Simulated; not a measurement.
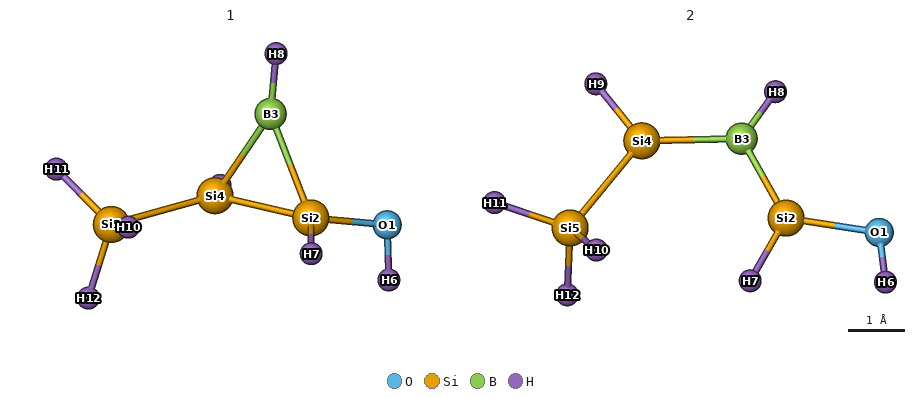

Two geometries of BSi3H7O, drawn at one scale. One is the start of a relaxation, the other its converged end. A ball-and-stick model, seen face on.

Level of theory: RKS PBE-D4/STO-3G. Set-up: no spin polarisation; force threshold 0.02 eV/Å; at most 50 steps.

Which of the two is the end point?

Answer. Structure 2 is the relaxed one. The run was meant to prepare an end point of a later path (hydrogen shift) calculation, from a guessed geometry; whether the relaxed structure still is that end point isn't judged here. After 25 geometry steps the energy has fallen by 1.735 eV. The largest force component goes from 3.6 to 0.0097 eV/Å. H9 moves most after the best rigid fit: 2.60 Å. Largest moves by element: H 2.60 Å, Si 1.17 Å, O 1.02 Å, B 0.99 Å. Near-neighbour distances that change, for instance: Si2–Si4 2.025 → 3.055 Å, Si2–B3 2.024 → 1.829 Å, B3–Si4 2.003 → 1.813 Å, Si4–H9 1.534 → 1.463 Å. Bonds break: Si2–Si4 (2.03 → 3.05 Å). Among the angles between lasting bonds that change: Si2–B3–Si4 60.4° → 114.1°, Si4–B3–H8 152.4° → 124.0°, Si2–B3–H8 146.6° → 122.0°. Cost: 80 s on 1 thread of Arm Neoverse V1 (shared host), peak memory 0.13 GiB.

Limits of the set-up: STO-3G is a minimal basis, so the numbers are rough.
